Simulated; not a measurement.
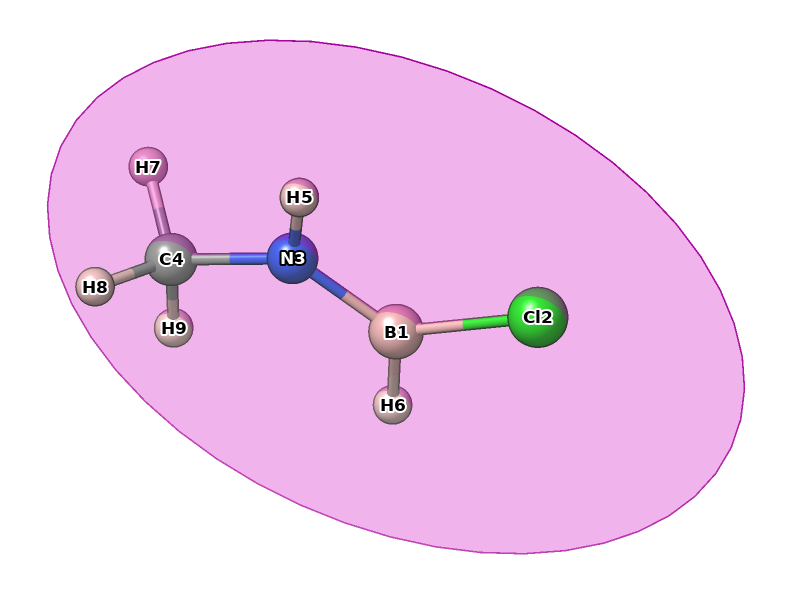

A disc through the centre of mass is drawn in. Depth is shown by fading: the farther an atom, the more it takes the colour of the background. Computed geometry: PBE0-D4/def2-TZVP optimisation.

Is the plane of the disc a mirror plane of the structure?

Answer. Yes. The reflection leaves B1, Cl2, N3, C4, H5, H6, H9 in place and moves H7 ↔ H8. The point group is Cs.

Timing: the PBE0-D4/def2-TZVP run behind this (9 atoms in its input) took 52 s (wall time) on 4 threads of Intel Xeon at 2.5 GHz. The host was shared, and the program was a development build.
